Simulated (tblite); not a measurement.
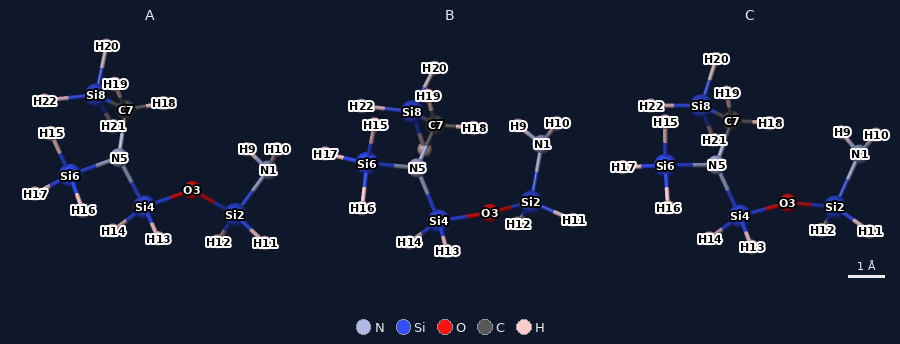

3 geometries from one relaxation of CH₁₄N₂OSi₄, in shuffled order. A ball-and-stick model, seen at a tilt.

These are results of tblite, GFN2-xTB geometry optimisation, gas phase, not measurements. 

Put them in the order of the run, from the start to the converged end.

Answer. A, C, B. They are steps 0, 63, 167, at +11.3 kcal/mol, +1.08 kcal/mol relative to the last. Over 167 geometry steps the energy falls by 11.3 kcal/mol. H17 moves most after the best rigid fit: 1.20 Å. By element the largest moves are H 1.20 Å, N 1.07 Å, O 0.69 Å, Si 0.69 Å, C 0.52 Å. Some distances before and after: O3–Si4 1.648 → 1.611 Å, Si4–H13 1.490 → 1.458 Å, N1–Si2 1.687 → 1.718 Å, Si2–H11 1.483 → 1.457 Å. Among the angles between lasting bonds that change: Si2–O3–Si4 137.2° → 161.6°, Si4–N5–Si6 106.9° → 122.4°, Si2–N1–H9 107.4° → 120.2°. Among other motions, groups turn about Si2–O3 by about 95°, O3–Si4 by about 90°, N5–Si6 by about 25°.

Timing: the GFN2-xTB geometry optimisation behind this (22 atoms in its input) took 1.7 s of wall time on one thread of Intel Xeon 6975P-C, with a peak memory of 0.19 GiB. The host was shared with other jobs.
